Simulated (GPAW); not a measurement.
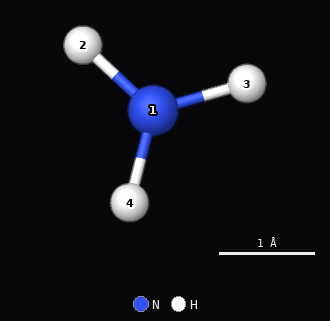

Figure 1. The structure (ball-and-stick view, seen at a tilt; atoms are numbered from 1 in the order of the input).

# Property calculation, with input and output: NH3 (charge +1)

System: NH3, charge +1, multiplicity 2, SMILES [NH3+].
Method: SCAN/plane waves, UKS, dispersion D4, scalar-relativistic datasets (GPAW 26.7.0).

The geometry comes from this level: GFN2-xTB.

## Input (h3n.py)
```python
import numpy as np
from ase.calculators.mixing import SumCalculator
from ase.io import read
from ase.units import Debye
from dftd4.ase import DFTD4
from gpaw import GPAW, PW

# Geometry
system = read('h3n.xyz')
system.set_cell([8.0, 8.0, 8.0])
system.center()
system.set_initial_magnetic_moments([1 / len(system)] * len(system))

# DFT calculator
calc = GPAW(mode={'name': 'pw', 'ecut': 200},
            xc='MGGA_X_SCAN+MGGA_C_SCAN',
            charge=1,
            occupations={'name': 'fermi-dirac', 'width': 0.0, 'fixmagmom': True},
            eigensolver='etdm-fdpw',
            mixer={'name': 'msr1', 'beta': 0.02, 'nmaxold': 5, 'weight': 100.0},
            maxiter=80,
            symmetry='off',
            txt='h3n.txt')
system.calc = SumCalculator([DFTD4(method='SCAN'), calc])

energy = system.get_potential_energy()
print(f'Energy                  {energy:.5f} eV')
forces = system.get_forces()
print('Forces (eV/Ang)')
for symbol, f in zip(system.symbols, forces):
    print(f'{symbol:2} {f[0]:9.4f} {f[1]:9.4f} {f[2]:9.4f}')
dipole = calc.get_dipole_moment(system) / Debye
print(f'Dipole: {np.linalg.norm(dipole):.3f} D')
print('Moments:', calc.get_magnetic_moments(system).round(3))
```

## File h3n.xyz
```
4

N      0.000140    -0.000820    -0.000330
H      0.510700    -0.238750     0.859300
H     -0.995460    -0.239520    -0.089810
H      0.484620     0.479080    -0.769160
```

Machine: 1 thread of Intel Xeon (Granite Rapids), 128 GiB of memory available, shared host.

Run as:
```bash
OMP_NUM_THREADS=1 python h3n.py
```

## The program's output
```
Energy                  3.12230 eV
Forces (eV/Ang)
N     0.2213   -0.0299   -0.2360
H     0.5198   -0.2730    0.8797
H    -0.9327   -0.2431   -0.1141
H     0.4661    0.4898   -0.7641
Dipole: 33.518 D
Moments: [ 0.238 -0.009 -0.01  -0.009]
```

## Summary

- outcome: converged
- energy relative to the program's reference atoms: 3.1223 eV
- dispersion energy: −0.000054 hartree
- largest force: 1.058 eV/Å
- wall time: 16 s
- peak memory: 0.19 GiB

Settings chosen away from the usual ones: mixer set to msr1; beta set to 0.02; nmaxold set to 5; weight set to 100.0; ecut set to 200 (from 400).
